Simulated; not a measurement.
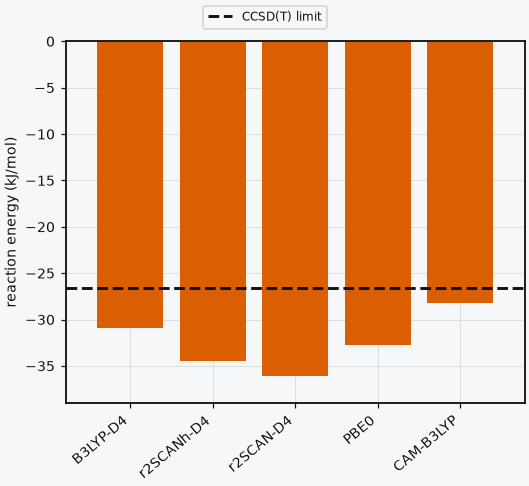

Electronic reaction energy of SiHBr ([SiH]Br) [singlet] + GaH₃S₂ ([SH][GaH][SH]) → SiHSBr (S[Si]Br) [singlet] + GaH₃S ([SH][GaH2]) (SMILES in brackets) at several levels (functionals in def2-TZVPP unless a basis is named), isolated molecules at PBE0-D4 triple-zeta geometries, minima by their frequencies, no zero-point or thermal terms. The line is frozen-core CCSD(T) at the basis limit (MP2 extrapolated from triple and quadruple zeta, plus CCSD(T) less MP2 in a smaller set). No dispersion term is added to PBE0 and CAM-B3LYP.

What do zero-point energy and temperature add?

Answer. Zero-point change 2.0 kJ/mol; at 298.15 K and 1 bar the CCSD(T) limit plus thermal terms gives an enthalpy of reaction of −25.9 and a free energy of −26.3 kJ/mol (harmonic PBE0-D4 modes, ideal gas).

Give the values.

Answer.
| level | kJ/mol | less CCSD(T) limit |
| --- | --- | --- |
| B3LYP-D4 | −31.0 | −4.3 |
| r2SCANh-D4 | −34.5 | −7.9 |
| r2SCAN-D4 | −36.1 | −9.5 |
| PBE0 | −32.8 | −6.1 |
| CAM-B3LYP | −28.2 | −1.6 |
| CCSD(T) limit | −26.6 | 0.0 |

Note: no scalar relativity up to krypton; outer-core shells are correlated without core-valence functions, which makes the correlated values less sure.
